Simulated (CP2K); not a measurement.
# C2H6Si (SMILES CC[SiH]): PM6

What is the vertical singlet–triplet gap of C2H6Si at PM6? 

The calculation is run with CP2K 2026.2.

2 further runs of the same task are left out: 2 set aside as unsound or not needed. Runs told in other sessions of the task aren't counted.

## Step 1: The system as given

C2H6Si has 9 atoms, charge 0, and is taken as a singlet. SMILES: `CC[SiH]`. Geometry: relaxed at PBE0-D4/def2-TZVP. This is one conformer, not always the lowest.

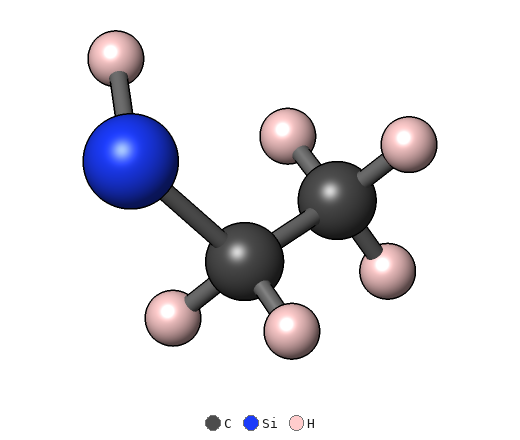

The structure, seen from a chosen angle (carbon dark grey, silicon blue, hydrogen pink).

## Step 2: A single-point energy at PM6

File molecule.xyz:

```xyz
9

C     -0.593600     0.495600    -0.562700
C      0.423400    -0.563800    -0.158900
Si     1.475100    -0.358700     1.398700
H     -1.208900     0.173100    -1.407700
H     -0.098000     1.423000    -0.860500
H     -1.258400     0.736300     0.269500
H      1.051000    -0.864800    -1.004300
H     -0.103000    -1.497700     0.133400
H      0.401100     0.410600     2.175300
```

File mol.inp:

```
&global
 project_name mol
 run_type ENERGY
 print_level MEDIUM
&end global

&force_eval
 method QS
 &dft
  charge 0
  multiplicity 1
  &qs
   method PM6
   eps_default 1.0E-10
   &se
    &coulomb
     cutoff [angstrom] 50
     rc_range [angstrom] 0
    &end coulomb
    &exchange
     cutoff [angstrom] 50
     rc_range [angstrom] 0
    &end exchange
   &end se
  &end qs
  &poisson
   periodic NONE
   poisson_solver ANALYTIC
  &end poisson
  &scf
   scf_guess ATOMIC
   eps_scf 1.0E-07
   max_scf 50
   &ot ON
    minimizer CG
    preconditioner FULL_ALL
   &end ot
   &outer_scf
    eps_scf 1.0E-07
    max_scf 10
   &end outer_scf
  &end scf
  &print
   &moments
    periodic F
    reference COM
    max_moment 1
   &end moments
   &mo_cubes
    nlumo 5
    nhomo -1
    write_cube F
   &end mo_cubes
   &hirshfeld OFF
   &end hirshfeld
  &end print
 &end dft
 &subsys
  &cell
   abc [angstrom] 14.7 14.9 15.6
   periodic NONE
  &end cell
  &topology
   coord_file_name molecule.xyz
   coord_file_format XYZ
   &center_coordinates
   &end center_coordinates
  &end topology
 &end subsys
&end force_eval
```

Launch:

```console
$ OMP_NUM_THREADS=1 cp2k.psmp -i mol.inp -o mol.out
```

Log, cut to the lines that bear on the results:

```text
CP2K| version string:                                       CP2K version 2026.2
[...]
 GLOBAL| Method name                                                        CP2K
[...]
 GLOBAL| Run type                                                         ENERGY
[...]
                             - Atoms:                                          9
[...]
                             - Spherical basis functions:                     23
[...]
 Number of electrons:                                                         18
[...]
     1 OT CG       0.15E+00    0.0     0.32797148       -10.5921174888 -1.06E+01
[...]
    10 OT CG       0.44E+00    0.0     0.00000004       -14.5918937001 -9.49E-13
  *** SCF run converged in    10 steps ***
  Core-core repulsion energy [eV]:                            847.23723229334541
  Core Hamiltonian energy [eV]:                              -617.35653956140379
  Two-electron integral energy [eV]:                        -1253.89262680011166
  Electronic energy [eV]:                                   -1244.30285296145962
  Total energy [eV]:                                         -397.06562066811421
  Atomic reference energy [eV]:                               399.39053103922043
  Heat of formation [kcal/mol]:                                53.61371106557675
[...]
 SE_DIPOLE| Moment [Debye]          0.93909368      -0.11059958       0.31893013
 SE_DIPOLE| Derivative [a.u.]       0.00000000       0.00000000       0.00000000
 *** WARNING in qs_scf_post_se.F:140 :: Printing of MO cube files not ***
 *** implemented for Semi-Empirical method.                           ***
 ENERGY| Total FORCE_EVAL ( QS ) energy [hartree]            -14.591893700123062
[...]
```

Wall time 3 s (1 thread of Intel Xeon Platinum 8259CL at 2.50GHz (Skylake/Cascade Lake), shared host); peak memory 0.19 GiB.

## Step 3: The triplet

molecule.xyz is that of step 2.

File molecule.inp:

```
&FORCE_EVAL
    METHOD Quickstep
    &DFT
        CHARGE 0
        MULTIPLICITY 3
        SPIN_POLARIZED T
        ! Quickstep
        &QS
            METHOD PM6
            EPS_DEFAULT 1.0E-10
            &SE
                &COULOMB
                    CUTOFF [angstrom] 50
                    RC_RANGE [angstrom] 0
                &END COULOMB
                &EXCHANGE
                    CUTOFF [angstrom] 50
                    RC_RANGE [angstrom] 0
                &END EXCHANGE
            &END SE
        &END QS
        ! isolated system
        &POISSON
            PERIODIC NONE
            POISSON_SOLVER ANALYTIC
        &END POISSON
        &SCF
            SCF_GUESS ATOMIC
            EPS_SCF 1.0E-07
            MAX_SCF 50
            &OT ON
                MINIMIZER CG
                PRECONDITIONER FULL_ALL
            &END OT
            &OUTER_SCF
                EPS_SCF 1.0E-07
                MAX_SCF 10
            &END OUTER_SCF
        &END SCF
        ! extra output
        &PRINT
            &MOMENTS
                PERIODIC F
                REFERENCE COM
                MAX_MOMENT 1
            &END MOMENTS
            &MO_CUBES
                NLUMO 5
                NHOMO -1
                WRITE_CUBE F
            &END MO_CUBES
            &HIRSHFELD OFF
            &END HIRSHFELD
        &END PRINT
    &END DFT
    ! structure
    &SUBSYS
        &CELL
            ABC [angstrom] 14.7 14.9 15.6
            PERIODIC NONE
        &END CELL
        &TOPOLOGY
            COORD_FILE_NAME molecule.xyz
            COORD_FILE_FORMAT XYZ
            &CENTER_COORDINATES
            &END CENTER_COORDINATES
        &END TOPOLOGY
    &END SUBSYS
&END FORCE_EVAL
&GLOBAL
    PROJECT molecule
    RUN_TYPE ENERGY
    PRINT_LEVEL MEDIUM
&END GLOBAL
```

Launch:

```console
$ OMP_NUM_THREADS=1 cp2k.psmp -i molecule.inp > molecule.out 2>&1
```

Log, cut to the lines that bear on the results:

```text
CP2K| version string:                                       CP2K version 2026.2
[...]
 GLOBAL| Method name                                                        CP2K
[...]
 GLOBAL| Run type                                                         ENERGY
[...]
                             - Atoms:                                          9
[...]
                             - Spherical basis functions:                     23
[...]
 Number of electrons:                                                         10
[...]
     1 OT CG       0.15E+00    0.0     0.15930682       -10.8162832871 -1.08E+01
[...]
    20 OT CG       0.96E+00    0.0     0.00000005       -14.5548041680 -2.21E-12
  *** SCF run converged in    20 steps ***
  Core-core repulsion energy [eV]:                            847.23723229334541
  Core Hamiltonian energy [eV]:                              -615.17281475115715
  Two-electron integral energy [eV]:                        -1256.24156143035407
  Electronic energy [eV]:                                   -1243.29359546633418
  Total energy [eV]:                                         -396.05636317298871
  Atomic reference energy [eV]:                               399.39053103922043
  Heat of formation [kcal/mol]:                                76.88774365061879
[...]
 SE_DIPOLE| Moment [Debye]          0.34752275       0.29820312       0.48749246
 SE_DIPOLE| Derivative [a.u.]       0.00000000       0.00000000       0.00000000
 *** WARNING in qs_scf_post_se.F:140 :: Printing of MO cube files not ***
 *** implemented for Semi-Empirical method.                           ***
 ENERGY| Total FORCE_EVAL ( QS ) energy [hartree]            -14.554804168019668
[...]
```

It took 5.4 s on 1 thread of Intel Xeon Platinum 8259CL at 2.50GHz (Skylake/Cascade Lake), shared host; peak memory 0.19 GiB.

## Step 4: Outcome

At PM6:

| quantity | value |
| --- | --- |
| singlet: total energy | -14.59189 Eh |
| singlet: dipole moment | 1.00 D |
| singlet: heat of formation | 53.6 kcal/mol |
| triplet: total energy | -14.55480 Eh |
| triplet: dipole moment | 0.67 D |
| triplet: heat of formation | 76.9 kcal/mol |
| vertical energy of the triplet above the singlet | 1.009 eV |

In words: At this shape the triplet lies 1.01 eV (97 kJ/mol) above the singlet.
